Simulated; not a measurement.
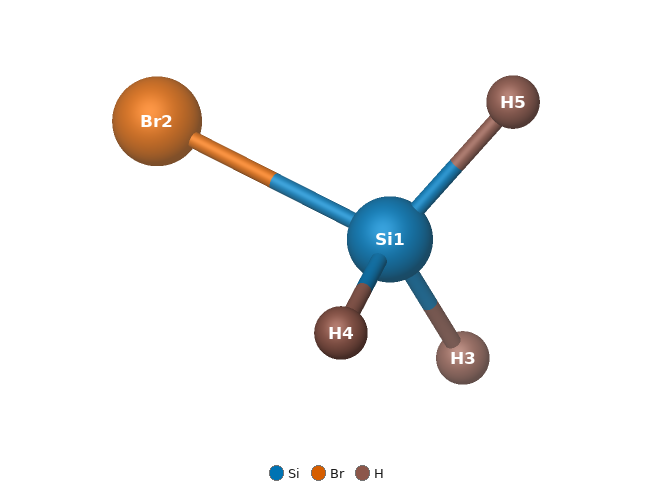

The atoms are numbered. The computed structure is the end point of a PBE0-D4/def2-TZVP optimisation.

Which atoms are bonded, and how long are the bonds?

```csv
bond,length (Å)
Si1–Br2,2.220
Si1–H3,1.481
Si1–H4,1.480
Si1–H5,1.481
```

Timing: the PBE0-D4/def2-TZVP relaxation behind this (5 atoms in its input) needed 2.5 s on 4 threads of Arm Neoverse V2. The host was shared, so the time is rough. The program was a development build.
